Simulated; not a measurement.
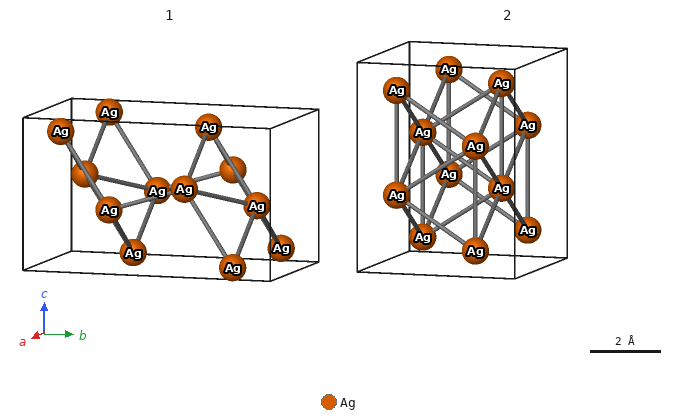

Two geometries of crystalline Ag (built on the alpha-gallium_64 type) (coarse preliminary run), drawn at one scale. One is the start of a relaxation, the other its converged end. Style: ball-and-stick. Shown: the conventional cell (2 times the calculation's cell), slightly off an axis. Lengths and directions refer to the drawn axes.

The calculation used DFT r2SCAN, scalar-relativistic, plane waves, PAW. (plane-wave cutoff 500 eV; k-point mesh 4 × 4 × 4; occupations gaussian; smearing width 0.1 eV; no spin polarisation; cell and atoms relaxed; force threshold 0.04 eV/Å; at most 70 steps)

Question: Which geometry has the lower energy?

Answer: Structure 2 is the relaxed one. Case: alpha-gallium type (Cmce, No. 64). The largest moves relative to the cell, 0.54 Å, are those of Ag atoms. Cell: a 4.418 → 4.774 Å (+8.1 %), b 7.488 → 4.774 Å (−36.2 %), c 4.424 → 6.073 Å (+37.3 %). Volume −5.4 %. Some distances before and after: Ag–Ag 5.250 → 2.829 Å, Ag–Ag 4.040 → 2.829 Å, Ag–Ag 2.387 → 2.829 Å, Ag–Ag 2.650 → 3.036 Å. New bonds form: Ag–Ag (4.04 → 2.83 Å), Ag–Ag (5.25 → 2.83 Å). The space group (tolerance 0.01 Å) goes from Cmce (No. 64) to I4/mmm (No. 139). After 16 accepted moves (19 points after the start) the energy has fallen by 2.418 eV per cell of the calculation. Largest force component: 1.5 eV/Å at the start, under 0.0001 eV/Å at the end. The pressure goes from 17.76 to 0.10 GPa. The line search rejected the trial step at point 13 of the run. At 2 points the geometry stayed and the basis and grid were re-selected for the new cell (energy shift of 74.0 meV per cell of the calculation at most each time).

The r2SCAN cell relaxation behind this (4 atoms in its input) needed 41 s (wall time) on 4 threads (processor not recorded). The program was a development build.
